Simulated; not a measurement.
# LaN (model cell, started as CsCl type): following an unstable mode, part 2 of 3

Which phase does LaN (model cell, started as CsCl type) fall into along its unstable mode, and how much energy does it gain?

DFT PBEsol, scalar-relativistic, plane waves, PAW.

So far, highest frequency on the path or at a solved wavevector (cm⁻¹): step 2 (the dispersion) 495. Also lowest frequency on the path (cm⁻¹): step 2 -287.

The structure was built from a prototype and need not be the compound's stable phase.

## (6) Relaxing from the distorted cell

Starting from the lowest point found, all atoms and the cell are let go, so that strain and other modes of the same symmetry can join in.

input.yaml reads:

```yaml
crystal:
  lattice:
    - [-3.1239275038, 0.0, 0.0]
    - [0.0, -3.1239275038, -3.1239275038]
    - [0.0, -3.1239275038, 3.1239275038]
  atoms:
    - { symbol: La, position: [0.1920659168, 0.5, 0.5] }
    - { symbol: La, position: [-0.1920659168, 0.0, 0.0] }
    - { symbol: "N", position: [0.5, 0.0, 0.5] }
    - { symbol: "N", position: [0.5, 0.5, 0.0] }
kpoints:
  mp_grid: { grid: [12, 8, 8] }
hamiltonian:
  xc: pbesol
scf:
  occupations: { method: methfessel_paxton, width: 0.15 }
output:
  forces: true
  stress: true
  eigenvalues: true
relax:
  adjacent_minimum: "off"
  f_tol: 0.002
  max_steps: 120
  cell: { stress_tol: 0.03 }
```

The run is started by

```console
dft run input.yaml --threads 4 --pin off --max-ram 7168MiB --backend cpu --events-out ev --progress --plain --runs-dir out
```

Numbers of over 12 decimals in the logs are rounded to 6 here.

Log:

```text
[...]
Crystal: 4 atoms, lattice volume = 60.972 Å³
Basis set: ecut = 420 eV, 1195 PW (Γ), exchange–correlation on 48×60×60 points (8 copies of the dense FFT grid, shifted against one another)
Bands: 20, of which v1, the nominal top of the filled ones, is band 16 counted from 1 (15 counted from 0)
Symmetry: 16 space group operations
[...]
k-points: 105 of 768
[...]
SCF iter   1: F=—  HF=-13084.113291 eV  |F-HF|=—  |Δ(HF+E_count)|=         —  Δρ=1.27e-2  dr2=1.03e-1  ethr=1.77e-3  ⟨swp⟩=4.4  Hψ=9789  notcnv=0
[...]
SCF iter   6: F=-13084.094098 eV  HF=-13084.094098 eV  |F-HF|=4.41e-9  |Δ(HF+E_count)|=   8.17e-7  S|Δr|=    0.00e0  Δρ=8.09e-6  dr2=1.88e-8  ethr=3.13e-10  ⟨swp⟩=5.5  Hψ=11647  notcnv=0
SCF 1 converged in 6 iterations: F = -13084.094098 eV  dr2 = 1.88e-8
[...]
relax step   1: F+E_penalty+E_count = -13084.09409842 eV  Δ(F+E_penalty+E_count) = +0.000e0 eV  max|allowed force component| = 4.595e-1 eV/Å  Δτ_max = 0.0000 Å  P = +10.352 GPa  Ω = 60.972 Å³  (6 SCF iters, dr2 threshold 1.00e-7 eV, accepted)
Crystal: 4 atoms, lattice volume = 64.293 Å³
Basis set: ecut = 420 eV, 1267 PW (Γ), exchange–correlation on 48×60×60 points (8 copies of the dense FFT grid, shifted against one another)
[...]
SCF iter   6: F=-13084.409450 eV  HF=-13084.409450 eV  |F-HF|=7.83e-9  |Δ(HF+E_count)|=   1.14e-7  S|Δr|=    0.00e0  Δρ=6.87e-6  dr2=1.75e-8  ethr=1.25e-9  ⟨swp⟩=8.9  Hψ=12865  notcnv=0
SCF 2 converged in 6 iterations: F = -13084.409450 eV  dr2 = 1.75e-8
[...]
relax step   2: F+E_penalty+E_count = -13084.40945046 eV  Δ(F+E_penalty+E_count) = -3.154e-1 eV  max|allowed force component| = 3.537e-1 eV/Å  Δτ_max = 0.0219 Å  P = +1.784 GPa  Ω = 64.293 Å³  energy of the carried Pulay correction = -6.256e-3 eV  (6 SCF iters, dr2 threshold 4.00e-7 eV, accepted)
Crystal: 4 atoms, lattice volume = 66.666 Å³
Basis set: ecut = 420 eV, 1299 PW (Γ), exchange–correlation on 48×60×60 points (8 copies of the dense FFT grid, shifted against one another)
[...]
SCF iter   6: F=-13084.536269 eV  HF=-13084.536269 eV  |F-HF|=7.32e-9  |Δ(HF+E_count)|=   7.67e-8  S|Δr|=    0.00e0  Δρ=1.15e-5  dr2=5.37e-8  ethr=1.25e-9  ⟨swp⟩=9.4  Hψ=14510  notcnv=0
SCF 3 converged in 6 iterations: F = -13084.536269 eV  dr2 = 5.37e-8
relax step   3: F+E_penalty+E_count = -13084.53626862 eV  Δ(F+E_penalty+E_count) = -1.268e-1 eV  max|allowed force component| = 3.016e-1 eV/Å  Δτ_max = 0.0438 Å  P = -0.590 GPa  Ω = 66.666 Å³  energy of the carried Pulay correction = -1.053e-2 eV  (6 SCF iters, dr2 threshold 4.00e-7 eV, accepted)
[... from here on, the SCF cycles and remarks between the steps are left out ...]
relax step   4: F+E_penalty+E_count = -13084.56587927 eV  Δ(F+E_penalty+E_count) = -2.961e-2 eV  max|allowed force component| = 2.311e-1 eV/Å  Δτ_max = 0.0217 Å  P = +1.674 GPa  Ω = 66.585 Å³  energy of the carried Pulay correction = -1.038e-2 eV  (6 SCF iters, dr2 threshold 4.00e-7 eV, accepted)
relax step   5: F+E_penalty+E_count = -13084.58325868 eV  Δ(F+E_penalty+E_count) = -1.738e-2 eV  max|allowed force component| = 8.608e-2 eV/Å  Δτ_max = 0.0314 Å  P = +0.857 GPa  Ω = 67.777 Å³  energy of the carried Pulay correction = -1.247e-2 eV  (6 SCF iters, dr2 threshold 4.00e-7 eV, accepted)
relax step   6: F+E_penalty+E_count = -13084.58341951 eV  Δ(F+E_penalty+E_count) = -1.608e-4 eV  max|allowed force component| = 1.548e-2 eV/Å  Δτ_max = 0.0001 Å  P = -0.209 GPa  Ω = 68.334 Å³  energy of the carried Pulay correction = -1.344e-2 eV  (4 SCF iters, dr2 threshold 4.00e-7 eV, accepted)
relax step   7: F+E_penalty+E_count = -13084.58374287 eV  Δ(F+E_penalty+E_count) = -3.234e-4 eV  max|allowed force component| = 5.527e-4 eV/Å  Δτ_max = 0.0006 Å  P = -0.000 GPa  Ω = 68.200 Å³  energy of the carried Pulay correction = -1.321e-2 eV  (4 SCF iters, dr2 threshold 1.84e-7 eV, accepted)
relax step   8: F+E_penalty+E_count = -13084.63036905 eV  Δ(F+E_penalty+E_count) = -4.663e-2 eV  max|allowed force component| = 6.294e-4 eV/Å  Δτ_max = 0.0000 Å  P = +0.809 GPa  Ω = 68.200 Å³  stress off target by 1.79e0 GPa  SCF on the basis re-selected at this cell (its energy is not comparable with the rows above)  (7 SCF iters)
relax step   9: F+E_penalty+E_count = -13084.63529482 eV  Δ(F+E_penalty+E_count) = -4.926e-3 eV  max|allowed force component| = 6.753e-3 eV/Å  Δτ_max = 0.0137 Å  P = +0.183 GPa  Ω = 69.167 Å³  energy of the carried Pulay correction = -1.694e-3 eV  (5 SCF iters, dr2 threshold 4.00e-7 eV, accepted)
relax step  10: F+E_penalty+E_count = -13084.63519611 eV  Δ(F+E_penalty+E_count) = +9.872e-5 eV  max|allowed force component| = 3.391e-3 eV/Å  Δτ_max = 0.0062 Å  P = +0.026 GPa  Ω = 69.544 Å³  energy of the carried Pulay correction = -2.404e-3 eV  (5 SCF iters, dr2 threshold 4.00e-7 eV, accepted)
relax step  11: F+E_penalty+E_count = -13084.63512726 eV  Δ(F+E_penalty+E_count) = +6.884e-5 eV  max|allowed force component| = 1.183e-2 eV/Å  Δτ_max = 0.0006 Å  P = -0.061 GPa  Ω = 69.575 Å³  energy of the carried Pulay correction = -2.464e-3 eV  (5 SCF iters, dr2 threshold 4.37e-9 eV, rejected (line search))
relax step  12: F+E_penalty+E_count = -13084.63517439 eV  Δ(F+E_penalty+E_count) = +2.171e-5 eV  max|allowed force component| = 1.080e-4 eV/Å  Δτ_max = 0.0001 Å  P = +0.004 GPa  Ω = 69.557 Å³  energy of the carried Pulay correction = -2.428e-3 eV  (6 SCF iters, accepted)
relax step  13: F+E_penalty+E_count = -13084.63785139 eV  Δ(F+E_penalty+E_count) = -2.677e-3 eV  max|allowed force component| = 2.082e-4 eV/Å  Δτ_max = 0.0000 Å  P = +0.014 GPa  Ω = 69.557 Å³  stress off target by 7.26e-2 GPa  SCF on the basis re-selected at this cell (its energy is not comparable with the rows above)  (5 SCF iters)
relax step  14: F+E_penalty+E_count = -13084.63779166 eV  Δ(F+E_penalty+E_count) = +5.973e-5 eV  max|allowed force component| = 1.129e-4 eV/Å  Δτ_max = 0.0007 Å  P = -0.001 GPa  Ω = 69.603 Å³  energy of the carried Pulay correction = -7.409e-5 eV  (5 SCF iters, dr2 threshold 1.32e-8 eV, accepted)
[...]
SCF iter   5: F=-13084.637875 eV  HF=-13084.637875 eV  |F-HF|=3.64e-12  |Δ(HF+E_count)|=  9.09e-12  S|Δr|=    0.00e0  Δρ=6.88e-8  dr2=2.54e-12  ethr=1.00e-12  ⟨swp⟩=5.4  Hψ=9371  notcnv=0
SCF 15 converged in 5 iterations: F = -13084.637875 eV  dr2 = 2.54e-12
relax step  15: F+E_penalty+E_count = -13084.63787460 eV  Δ(F+E_penalty+E_count) = -8.294e-5 eV  max|allowed force component| = 9.728e-5 eV/Å  Δτ_max = 0.0000 Å  P = -0.001 GPa  Ω = 69.603 Å³  stress off target by 7.53e-3 GPa  SCF on the basis re-selected at this cell (its energy is not comparable with the rows above)  (5 SCF iters)
[...]
SCF converged after 5 iterations
[...]
Free energy (F): -13084.637875 eV
[...]
Internal energy: -13084.637875 eV  (E = F + TS)
E sigma→0 (E₀):  -13084.637875 eV
Fermi energy:    13.379364 eV
[...]
--- Forces (eV/Å), atoms counted from 1 ---
  atom   1  La    -0.00009728     0.00000000     0.00000000
  atom   2  La     0.00009728    -0.00000000    -0.00000000
  atom   3  N     -0.00000000     0.00000000     0.00000000
  atom   4  N      0.00000000    -0.00000000    -0.00000000
  max |Σ_I F_I| component: 6.07e-18 eV/Å
--- Stress (GPa, compression-positive) ---
        0.007535      -0.000000      -0.000000
       -0.000000      -0.005000       0.000000
       -0.000000       0.000000      -0.005000
  P = ⅓ Tr σ = -0.0008 GPa (-0.008 kbar)
--- Band table (eV; the first three rows and the last of 105) ---
  k-point 0: bands = [... 12 lower, 11.4785, 11.5474, 12.4424, 12.4424, 14.0504, 14.8663, 15.1554, 15.7796]
  k-point 1: bands = [... 12 lower, 11.3957, 11.4963, 12.2888, 12.3257, 14.2889, 15.0593, 15.2424, 15.5652]
  k-point 2: bands = [... 12 lower, 11.2338, 11.5452, 12.0294, 12.1739, 14.7272, 14.9822, 15.1436, 15.5820]
  k-point 104: bands = [... 12 lower, 11.4365, 11.4365, 11.5102, 11.5102, 15.5366, 15.5366, 15.6019, 15.6019]
--- Relaxed structure (12 steps of the walk, 11 accepted, 3 SCFs on fresh bases) ---
  F+E_penalty+E_count = -13084.63787460 eV   max|allowed force component| = 9.728e-5 eV/Å   (the final SCF, on the basis selected at the relaxed cell)
  cell:  # Å, volume = 69.6026 Å³
    - [-3.611812, 0, 0]
    - [0, -3.104097, -3.104097]
    - [0, -3.104097, 3.104097]
  atoms:
    - { symbol: La, position: [0.222399, 0.5, 0.5] }
    - { symbol: La, position: [-0.222399, 0, 0] }
    - { symbol: N, position: [0.500000, 0.0, 0.5] }
    - { symbol: N, position: [0.500000, 0.5, 0.0] }
```

Wall time 64 s (4 threads of Arm Neoverse N1, shared host); peak memory 0.47 GiB.

The steps of the relaxation:

```tsv
step	energy less that of the first step (eV)	largest force component (eV/Å)	pressure (GPa)	volume (Å³)
1	0.0000	0.4595	10.35	60.97
2	-0.3154	0.3537	1.78	64.29
3	-0.4422	0.3016	-0.59	66.67
4	-0.4718	0.2311	1.67	66.59
5	-0.4892	0.0861	0.86	67.78
6	-0.4893	0.0155	-0.21	68.33
7	-0.4896	0.0006	0.00	68.20
8*	-0.5363	0.0006	0.81	68.20
9	-0.5412	0.0068	0.18	69.17
10	-0.5411	0.0034	0.03	69.54
11	-0.5410	0.0118	-0.06	69.58
12	-0.5411	0.0001	0.00	69.56
13*	-0.5438	0.0002	0.01	69.56
14	-0.5437	0.0001	0.00	69.60
15*	-0.5438	0.0001	0.00	69.60
```

Relaxation steps marked * repeat the geometry before them on a plane-wave basis chosen anew for their cell, so energy and pressure can jump there. Relaxation step 11 was tried and not accepted.

The run keeps the 16 symmetry operations that it works with, so distortions that break them were not tested.

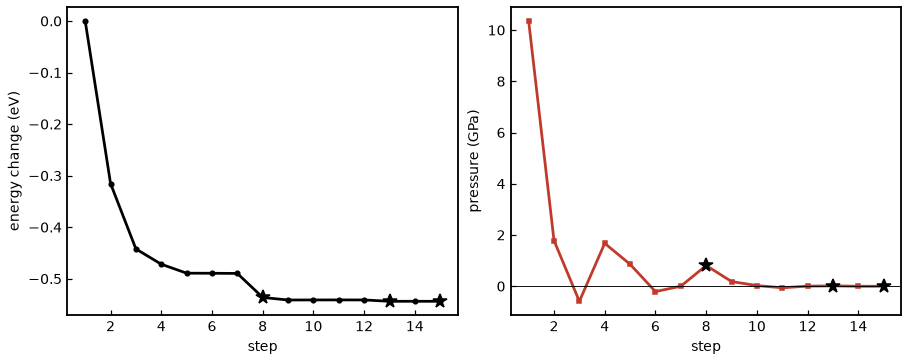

Energy and pressure along the relaxation. Stars mark steps on a basis chosen anew.

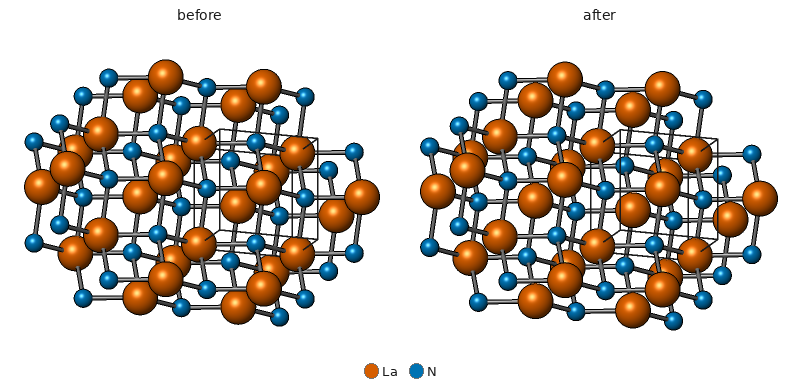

The structure before and after the relaxation, drawn at the same scale.

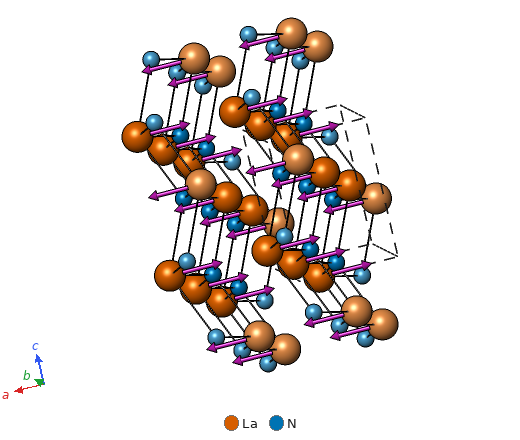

Displacements in the relaxation, exaggerated, measured against the changing cell; the longest in the cell stands for 0.11 Å. 2×2×1 cells are drawn. Some periodic images of atoms are drawn too.

```tsv
cell as run	before	after	change
a (Å)	3.124	3.612	+15.6 %
b (Å)	4.418	4.390	-0.6 %
c (Å)	4.418	4.390	-0.6 %
volume (Å³/atom)	15.24	17.40	+14.2 %
```

The atoms that moved most (Å, as changes of fractional coordinates times the final cell):

```tsv
atom	dx	dy	dz	length
La1	-0.110	0.000	0.000	0.110
La2	0.110	0.000	0.000	0.110
```

The relaxed structure:

```xyz
4
Lattice="-3.6118 0.0000 0.0000 0.0000 -3.1041 -3.1041 0.0000 -3.1041 3.1041" Properties=species:S:1:pos:R:3 pbc="T T T"
La   -0.8033   -3.1041    0.0000
La    0.8033    0.0000    0.0000
N    -1.8059   -1.5520    1.5520
N    -1.8059   -1.5520   -1.5520
```

This step gave:

```yaml
pressure: -8.22e-4 GPa
volume_per_atom: 17.40 Å³
gap_on_the_k_mesh: 1.369 eV
```

The distorted start has space group P4/nmm; the relaxation ends in P4/nmm.

## (7) The new phase in its own primitive cell

The relaxed structure is symmetrised, reduced to its primitive cell and relaxed tightly, as its phonons need.

input.yaml reads:

```yaml
crystal:
  lattice:
    - [4.3898558153, 0.0, 0.0]
    - [0.0, 4.3898558153, 0.0]
    - [0.0, 0.0, 3.6118122347]
  atoms:
    - { symbol: La, position: [0.5, 0.0, 0.2223987816] }
    - { symbol: La, position: [0.0, 0.5, 0.7776012184] }
    - { symbol: "N", position: [0.0, 0.0, 0.5] }
    - { symbol: "N", position: [0.5, 0.5, 0.5] }
kpoints:
  mp_grid: { grid: [6, 6, 8] }
hamiltonian:
  xc: pbesol
scf:
  occupations: { method: fixed }
output:
  forces: true
  stress: true
  eigenvalues: true
relax:
  adjacent_minimum: "off"
  f_tol: 0.001
  max_steps: 60
  cell: { stress_tol: 0.01 }
```

Log:

```text
[...]
Crystal: 4 atoms, lattice volume = 69.603 Å³
Basis set: ecut = 420 eV, 1357 PW (Γ), exchange–correlation on 60×60×50 points (8 copies of the dense FFT grid, shifted against one another)
Bands: 20, of which v1, the nominal top of the filled ones, is band 16 counted from 1 (15 counted from 0)
Symmetry: 16 space group operations
[...]
k-points: 50 of 288
[...]
--- Relaxed structure (3 steps of the walk, 2 accepted, 1 SCFs on fresh bases) ---
[...]
cell:  # Å, volume = 69.6083 Å³
    - [4.389539, 0.0, 0.0]
    - [0.0, 4.389539, 0.0]
    - [0.0, 0.0, 3.612626]
  atoms:
    - { symbol: La, position: [0.5, 0.0, 0.222410] }
    - { symbol: La, position: [0.0, 0.5, 0.777590] }
    - { symbol: N, position: [0.0, 0.0, 0.5] }
    - { symbol: N, position: [0.5, 0.5, 0.5] }
[key lines of the parts left out:]
SCF converged after 5 iterations
Free energy (F): -13084.637339 eV
Fermi energy:    12.707116 eV
P = ⅓ Tr σ = 0.0003 GPa (0.003 kbar)
```

Wall time 9.3 s (4 threads); peak memory 0.41 GiB; 35 s of CPU time.

Little changed from the start: no atom moved by 0.005 Å and no cell edge by 0.1 %.

Numbers from this step:

* pressure: 3.16e-4 GPa
* gap on the k-mesh: 1.344 eV
* direct gap on mesh: 1.609 eV

The largest force component left is 0.17 meV/Å and the pressure is 0.000 GPa, within the tolerances set. The cell now holds 17.40 Å³/atom.

(Continued in part 3 of 3.)

[Logs are printed without paths, hosts, clocks, repeated set-up lines and the standing remarks that a program may print on its own settings, such as how far it seeks lower states.]

[Hosts, paths, dates, database ids (printed as entryN), source tags and the programs' standing remarks are cut or masked in the printed files.]
